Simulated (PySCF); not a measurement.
**NMR shielding calculation of C₂₀H₁₇GeP**

System: C₂₀H₁₇GeP, SMILES [CH3][Ge]1([CH3])[CH]=Cc2ccc3c4c2[C]1=CP(c1ccccc1)C4=C3.
Method: GIAO KT3/pcSseg-1 NMR shielding, non-relativistic, gas phase (PySCF 2.14.0).

The geometry comes from this level: GFN2-xTB. Figures and captions count atoms from 1; the log counts them from 0 in places.

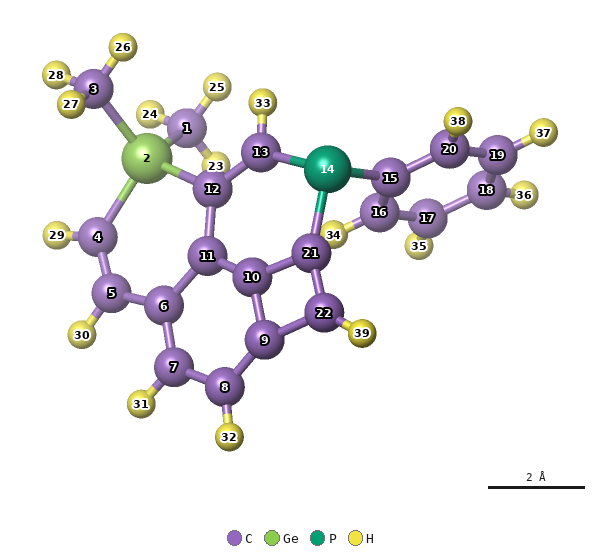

*The input geometry (ball-and-stick view, seen at a tilt; atoms are numbered from 1 in the order of the input). Sticks mark near contacts.*

Bond lengths as drawn: C–C 1.34 to 1.52 Å, C–Ge 1.96 to 1.99 Å, C–H 1.07 to 1.09 Å and C–P 1.80 to 1.85 Å.

## Input file
```
{"job": {"kind": "nmr", "xc": "KT3", "basis": "pcSseg-1", "pop": false}, "charge": 0, "multiplicity": 1}
C     -2.258954    -2.345360    -1.498925
Ge    -2.697526    -0.533301    -0.803948
C     -3.928977     0.381921    -2.067305
C     -3.439719    -0.623708     1.005089
C     -2.858868    -0.082384     2.082414
C     -1.610437     0.649548     2.100213
C     -1.100636     1.099343     3.309229
C      0.134483     1.788352     3.490376
C      0.826318     2.056707     2.352295
C      0.267780     1.617283     1.136335
C     -0.852112     0.912271     0.902959
C     -1.059546     0.509740    -0.480461
C     -0.147227     0.798398    -1.427490
P      1.445107     1.732146    -1.380060
C      2.561174     0.259493    -1.388896
C      2.296883    -0.841656    -0.581316
C      3.152272    -1.927003    -0.593485
C      4.273486    -1.922834    -1.408355
C      4.535288    -0.830289    -2.217268
C      3.681429     0.259487    -2.208590
C      1.470184     2.048810     0.392896
C      2.032375     2.508235     1.544987
H     -1.592743    -2.867829    -0.819335
H     -3.161904    -2.936727    -1.617110
H     -1.770959    -2.270844    -2.466243
H     -3.460968     0.482355    -3.041955
H     -4.184555     1.372405    -1.704690
H     -4.844599    -0.189695    -2.184520
H     -4.374221    -1.150251     1.151004
H     -3.334012    -0.189338     3.054215
H     -1.675376     0.889764     4.202400
H      0.458720     2.049718     4.487443
H     -0.347332     0.465002    -2.442656
H      1.421095    -0.848733     0.053135
H      2.943934    -2.780104     0.036241
H      4.941354    -2.772144    -1.412986
H      5.405861    -0.826350    -2.856998
H      3.879644     1.114893    -2.839426
H      2.968131     2.963131     1.806463
```

The first line tells a small driver script what to run in PySCF; the rest is the geometry in Å.

Command:
```bash
OMP_NUM_THREADS=1 python <driver script> task.json out
```

## The program's output
```
start: PBE on a coarse grid of 145154 points
cycle   1  E = -3188.5099987852  dE =  2.747e+00  |g| = 1.424e+00  |ddm| = 7.349e+00
cycle   2  E = -3188.0829197027  dE =  4.271e-01  |g| = 1.999e+00  |ddm| = 3.266e+00
cycle   3  E = -3188.8016333253  dE = -7.187e-01  |g| = 3.327e-01  |ddm| = 2.523e+00
cycle   4  E = -3188.8183037877  dE = -1.667e-02  |g| = 2.395e-01  |ddm| = 7.614e-01
cycle   5  E = -3188.8332791260  dE = -1.498e-02  |g| = 7.643e-02  |ddm| = 3.482e-01
cycle   6  E = -3188.8345792571  dE = -1.300e-03  |g| = 3.894e-02  |ddm| = 1.494e-01
cycle   7  E = -3188.8349915894  dE = -4.123e-04  |g| = 1.347e-02  |ddm| = 6.387e-02
cycle   8  E = -3188.8350347965  dE = -4.321e-05  |g| = 5.668e-03  |ddm| = 2.275e-02
final grid: 303945 points
cycle   9  E = -3213.7141115232  dE = -5.056e-02  |g| = 4.874e-01  |ddm| = 1.279e+00
cycle  10  E = -3213.7014917982  dE =  1.262e-02  |g| = 6.036e-01  |ddm| = 7.309e-01
cycle  11  E = -3213.7258280310  dE = -2.434e-02  |g| = 1.040e-01  |ddm| = 4.943e-01
cycle  12  E = -3213.7278982744  dE = -2.070e-03  |g| = 6.209e-02  |ddm| = 2.224e-01
cycle  13  E = -3213.7290132956  dE = -1.115e-03  |g| = 1.136e-02  |ddm| = 9.202e-02
cycle  14  E = -3213.7290437943  dE = -3.050e-05  |g| = 6.471e-03  |ddm| = 2.081e-02
cycle  15  E = -3213.7290570165  dE = -1.322e-05  |g| = 1.594e-03  |ddm| = 1.048e-02
cycle  16  E = -3213.7290504408  dE =  6.576e-06  |g| = 9.856e-04  |ddm| = 3.093e-03
cycle  17  E = -3213.7290533427  dE = -2.902e-06  |g| = 1.901e-04  |ddm| = 1.280e-03
cycle  18  E = -3213.7290560005  dE = -2.658e-06  |g| = 9.544e-05  |ddm| = 4.411e-04
converged SCF energy = -3213.7290560005

GIAO shielding tensors (ppm)
atom      isotropic    diamagn.    paramagn.     s11        s22        s33       span
  0 C      183.343     252.640     -69.296    177.197    180.200    192.633     15.436
  1 Ge    1408.254    2762.040   -1353.787   1332.367   1387.718   1504.676    172.309
  2 C      183.206     250.582     -67.376    176.426    179.840    193.353     16.927
  3 C       62.458     266.363    -203.905    -35.155     59.969    162.559    197.714
  4 C       45.315     248.577    -203.262    -53.203     51.693    137.455    190.658
  5 C       58.101     256.223    -198.122    -12.524     20.043    166.784    179.308
  6 C       57.984     248.109    -190.125    -18.599     50.232    142.318    160.917
  7 C       76.508     259.436    -182.927     11.032     55.539    162.954    151.922
  8 C       36.847     267.583    -230.736    -38.103     34.061    114.584    152.687
  9 C       47.200     252.522    -205.322    -34.476     40.886    135.191    169.666
 10 C       76.542     251.924    -175.382     13.311     45.281    171.034    157.723
 11 C       51.842     264.638    -212.796    -37.958     10.616    182.869    220.827
 12 C       54.409     265.689    -211.279    -40.858     58.085    146.001    186.859
 13 P      377.014     972.797    -595.783    332.963    360.596    437.482    104.519
 14 C       50.101     265.734    -215.632    -29.337     20.231    159.411    188.747
 15 C       54.408     255.410    -201.002    -44.037     40.897    166.365    210.403
 16 C       61.072     252.560    -191.488    -41.500     54.658    170.060    211.560
 17 C       61.124     251.621    -190.497    -39.511     49.379    173.505    213.016
 18 C       63.223     251.251    -188.028    -34.377     53.886    170.160    204.537
 19 C       58.023     244.090    -186.067    -39.465     54.898    158.635    198.100
 20 C       30.636     267.869    -237.232    -65.118     17.364    139.663    204.780
 21 C       44.487     260.309    -215.823    -39.137     55.845    116.752    155.889
 22 H       31.459      35.219      -3.760     26.659     29.119     38.599     11.940
 23 H       31.506      28.086       3.420     26.442     28.576     39.499     13.057
 24 H       31.520      33.138      -1.619     27.377     29.296     37.886     10.509
 25 H       31.413      31.130       0.284     26.460     29.451     38.329     11.869
 26 H       31.379      30.299       1.081     26.540     28.695     38.904     12.365
 27 H       31.454      26.304       5.150     26.475     28.471     39.416     12.941
 28 H       25.865      30.427      -4.562     23.799     24.452     29.345      5.546
 29 H       24.905      31.175      -6.271     22.591     23.990     28.133      5.541
 30 H       25.929      33.244      -7.314     23.933     25.406     28.449      4.515
 31 H       26.287      31.871      -5.584     24.594     26.194     28.073      3.479
 32 H       25.927      37.331     -11.403     21.256     24.776     31.750     10.494
 33 H       23.569      37.723     -14.154     19.286     22.991     28.430      9.144
 34 H       24.305      34.263      -9.958     20.868     23.974     28.074      7.206
 35 H       24.414      28.220      -3.806     21.206     25.223     26.814      5.609
 36 H       24.501      26.532      -2.030     21.061     25.588     26.855      5.794
 37 H       24.281      32.758      -8.477     20.538     23.731     28.573      8.035
 38 H       25.661      36.613     -10.952     22.940     25.754     28.290      5.350
```

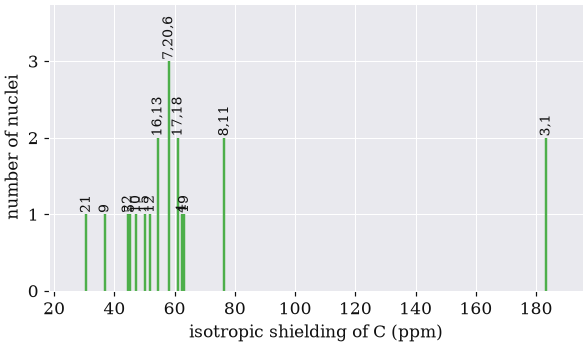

*Isotropic shieldings of the carbon nuclei in this fixed geometry, labelled by atom number; shielding grows to the right, so chemical shift grows to the left.*

The least shielded is C21 (30.6 ppm), the most shielded C1 (183.3 ppm).

## Results in brief

| quantity | value |
| --- | --- |
| outcome | converged |
| total energy | −3213.729056 hartree |
| HOMO | −4.57 eV |
| LUMO | −2.80 eV |
| dipole moment | 1.65 D |
| isotropic shielding, C | 30.6 to 183.3 ppm |
| isotropic shielding, Ge | 1408.3 ppm |
| isotropic shielding, P | 377.0 ppm |
| isotropic shielding, H | 23.6 to 31.5 ppm |
| hardware | 1 CPU thread, shared host |
| wall time | 79 s |
| peak memory | 0.72 GiB |

## Remarks

Spin–orbit coupling is left out, which matters for the heavy atoms.

Hardware: one thread of Arm Neoverse V1. The machine was shared with other jobs.
